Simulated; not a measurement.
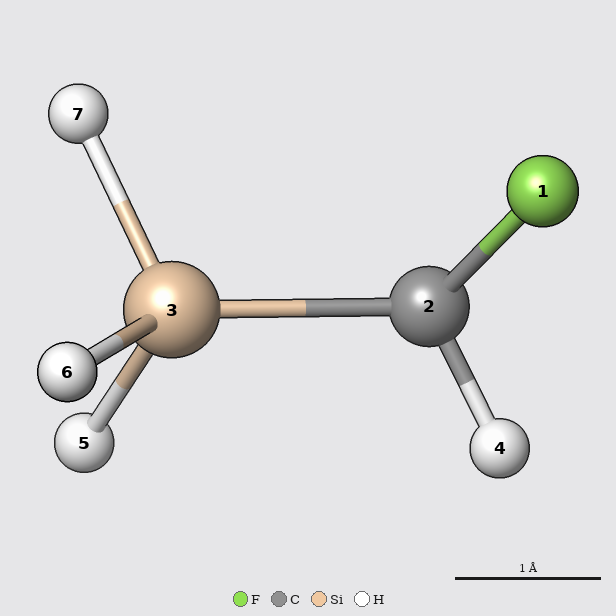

State: charge −1, singlet. The computed structure is the end point of a PBE0-D4/def2-TZVPD optimisation. No frequency run is at hand to confirm it as a minimum.

What are the angles F1–C2–Si3, F1–C2–H4, Si3–C2–H4, C2–Si3–H5, C2–Si3–H6, C2–Si3–H7, H5–Si3–H6, H5–Si3–H7, H6–Si3–H7?

```json
{"angle": "F1–C2–Si3", "degrees": "115.7"}
{"angle": "F1–C2–H4", "degrees": "107.1"}
{"angle": "Si3–C2–H4", "degrees": "116.0"}
{"angle": "C2–Si3–H5", "degrees": "106.6"}
{"angle": "C2–Si3–H6", "degrees": "127.3"}
{"angle": "C2–Si3–H7", "degrees": "112.9"}
{"angle": "H5–Si3–H6", "degrees": "102.5"}
{"angle": "H5–Si3–H7", "degrees": "106.8"}
{"angle": "H6–Si3–H7", "degrees": "99.0"}
```

Run time: the PBE0-D4/def2-TZVPD run behind this (7 atoms in its input) took 26 s of wall time on 2 threads of Arm Neoverse V1. The host was shared with other jobs. The program was a development build.
